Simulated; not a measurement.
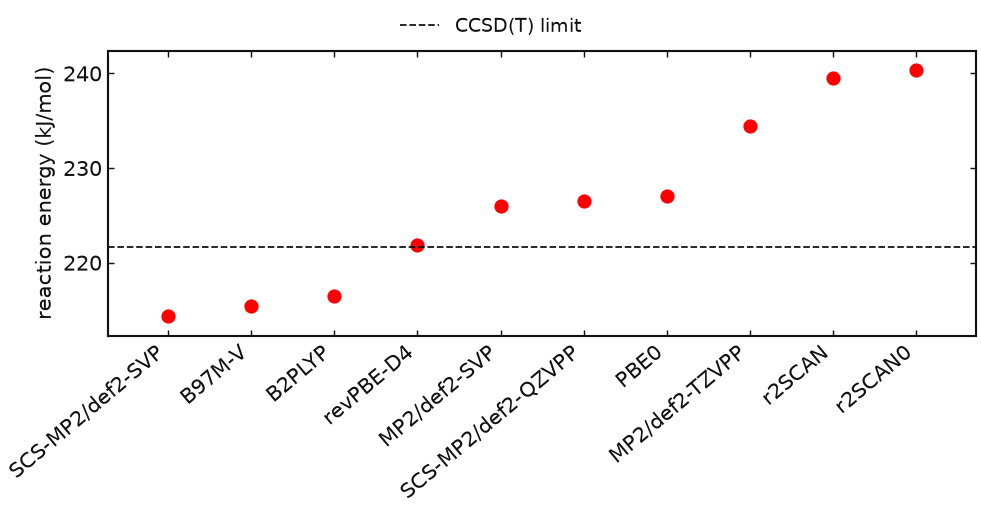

Electronic reaction energy of CH₇NSi (NC[SiH3]) → CH₅N (CN) + SiH₂ ([SiH2]) [singlet] (SMILES in brackets) at several levels (functionals in def2-TZVPP unless a basis is named), isolated molecules at PBE0-D4 triple-zeta geometries, minima by their frequencies, no zero-point or thermal terms. The line is frozen-core CCSD(T) at the basis limit (MP2 extrapolated from triple and quadruple zeta, plus CCSD(T) less MP2 in a smaller set). B2PLYP holds a correlation term that converges slowly with the basis, so part of the distance to the limit is basis error. No dispersion term is added to B2PLYP, PBE0, r2SCAN and r2SCAN0. The distance of SCS-MP2/def2-SVP, MP2/def2-SVP, SCS-MP2/def2-QZVPP and MP2/def2-TZVPP to the limit includes basis error. The limit lies 6.6 kJ/mol from CCSD(T)/def2-TZVPP, so the line itself is uncertain by a part of that.

Which level comes closest to the line (CCSD(T) limit), and which misses most?

Answer. Closest revPBE-D4 (221.8 kJ/mol), against 221.6 kJ/mol; farthest r2SCAN0 (240.3 kJ/mol).

What do zero-point energy and temperature add?

Answer. Zero-point change −8.8 kJ/mol; at 298.15 K and 1 bar the CCSD(T) limit plus thermal terms gives an enthalpy of reaction of 217.9 and a free energy of 172.3 kJ/mol (harmonic PBE0-D4 modes, ideal gas).
